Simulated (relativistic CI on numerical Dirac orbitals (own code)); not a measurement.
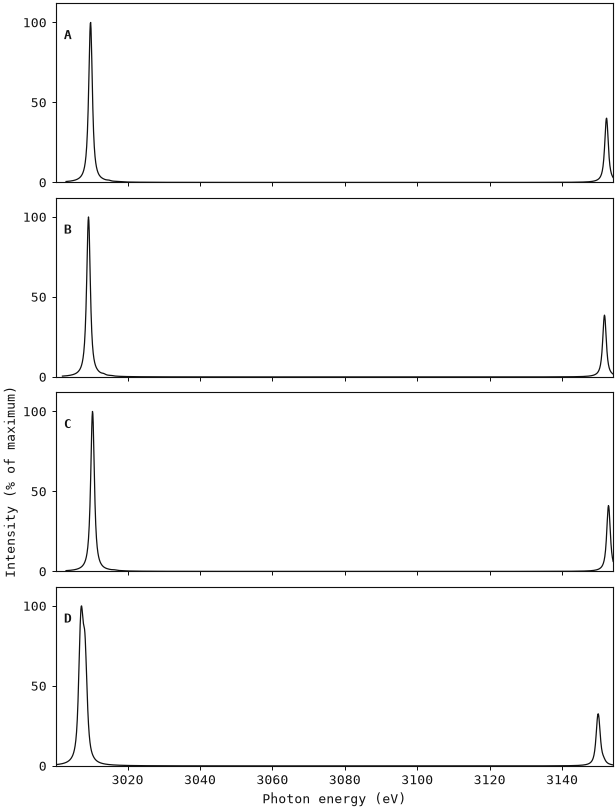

L₂,₃ X-ray absorption of Rh IV (Rh³⁺), [Kr] 4d⁶, in 4 environments. Multiplet model: relativistic Dirac–Coulomb–Breit theory, one configuration a step, Slater integrals scaled by 0.7, 300 K, Voigt broadening (Lorentzian 0.96 eV, Gaussian 0.5 eV full widths), computed with a radial Dirac CI code.

(1) a field of Oh symmetry with 10Dq = 51,100 cm⁻¹
(2) a field of Oh symmetry with 10Dq = 43,600 cm⁻¹
(3) no crystal field (free ion)
(4) a field of Oh symmetry with 10Dq = 36,050 cm⁻¹

Match the spectra to the environments.

A is (2), ground-state S = 0.02, maxima at 3009.8 eV (100) and 3152.3 eV (40); B is (4), ground-state S = 0.02, maxima at 3009.2 eV (100) and 3151.7 eV (39); C is (1), ground-state S = 0.01, maxima at 3010.3 eV (100) and 3152.8 eV (41); D is (3), ground-state S = 1.98, maxima at 3007.3 eV (100) and 3150.0 eV (33) (heights in % of each maximum).

Known limits: free-ion energies, so absolute edge positions are off by a few eV from solids.
